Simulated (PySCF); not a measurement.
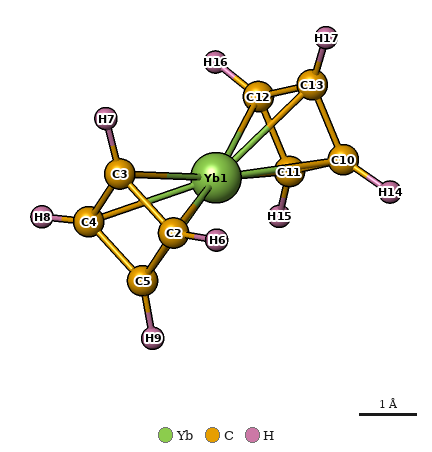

This is the input geometry for a relaxation of C8H8Yb (charge −1). Style: ball-and-stick. Shown from a free direction.

Method: RKS BP86, Yb lcecp-1-SVP with ECP59, C def2-SVP, H def2-SVP; non-relativistic Hamiltonian with scalar-relativistic core potentials; density fitting (PySCF).

The input:
```
mol = gto.M(atom='''
Yb     0.00000    -0.00000     0.00000
C      0.99490     0.26660     2.29720
C     -0.26660     0.99490     2.29720
C     -0.99490    -0.26660     2.29720
C      0.26660    -0.99490     2.29720
H      2.04780     0.54870     2.34720
H     -0.54870     2.04780     2.34720
H     -2.04780    -0.54870     2.34720
H      0.54870    -2.04780     2.34720
C      0.99490    -0.26660    -2.29720
C     -0.26660    -0.99490    -2.29720
C     -0.99490     0.26660    -2.29720
C      0.26660     0.99490    -2.29720
H      2.04780    -0.54870    -2.34720
H     -0.54870    -2.04780    -2.34720
H     -2.04780     0.54870    -2.34720
H      0.54870     2.04780    -2.34720''',
    basis={'Yb': 'lcecp-1-SVP', 'C': 'def2-SVP', 'H': 'def2-SVP'},
    ecp={'Yb': 'lcecp-1-SVP'},
    charge=-1, spin=0)
mf = dft.RKS(mol, xc='B88,P86')
mf.grids.atom_grid = (50, 194)  # f atoms: at least (60, 302), unpruned
mf = mf.density_fit()  # Yb AutoAux, C def2-universal-JKFIT, H def2-universal-JKFIT
mf.conv_tol = 1e-08; mf.max_cycle = 55
mf.kernel(dm0)
# quasi-Newton relaxation in Cartesian coordinates to a largest gradient under 0.00045 Eh/bohr, steps kept in the point group
```

Launched with:
```bash
OMP_NUM_THREADS=4 python run.py
```

What does the optimiser find from here?

After 8 geometry steps the energy has fallen by 3.13 kcal/mol. Largest force component: 0.45 eV/Å at the start, 0.0016 eV/Å at the end. The largest moves after the best rigid fit, 0.11 Å, are those of 8 atoms (H6, H7, H8, H9 and others). By element the largest moves are H 0.11 Å, C 0.02 Å. Yb stays in place. Among the contacts that change: C10–C11 1.457 → 1.472 Å, C10–H14 1.091 → 1.101 Å, Yb1–C10 2.518 → 2.513 Å. Bond angles that change, for instance: Yb1–C4–H8 116.8° → 123.2°. Cost: 62 s on 4 threads of Arm Neoverse V2 (shared host), peak memory 2.4 GiB.

The structure at the end:

```xyz
17

Yb    0.0000    0.0000    0.0000
C     1.0038    0.2745    2.2876
C    -0.2745    1.0038    2.2876
C    -1.0038   -0.2745    2.2876
C     0.2745   -1.0038    2.2876
H     2.0534    0.5616    2.4557
H    -0.5616    2.0534    2.4557
H    -2.0534   -0.5616    2.4557
H     0.5616   -2.0534    2.4557
C     1.0038   -0.2745   -2.2876
C    -0.2745   -1.0038   -2.2876
C    -1.0038    0.2745   -2.2876
C     0.2745    1.0038   -2.2876
H     2.0534   -0.5616   -2.4557
H    -0.5616   -2.0534   -2.4557
H    -2.0534    0.5616   -2.4557
H     0.5616    2.0534   -2.4557
```

After the run, drawn alike:

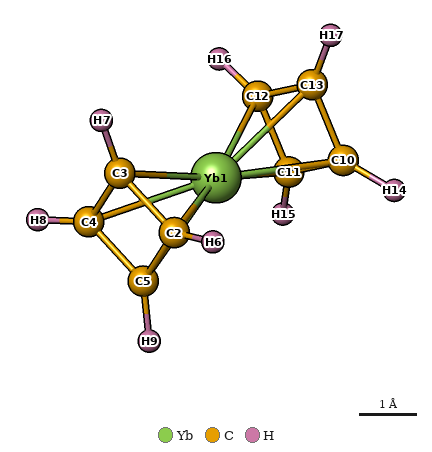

Limits of the set-up: the basis has no diffuse functions, which an anion needs.
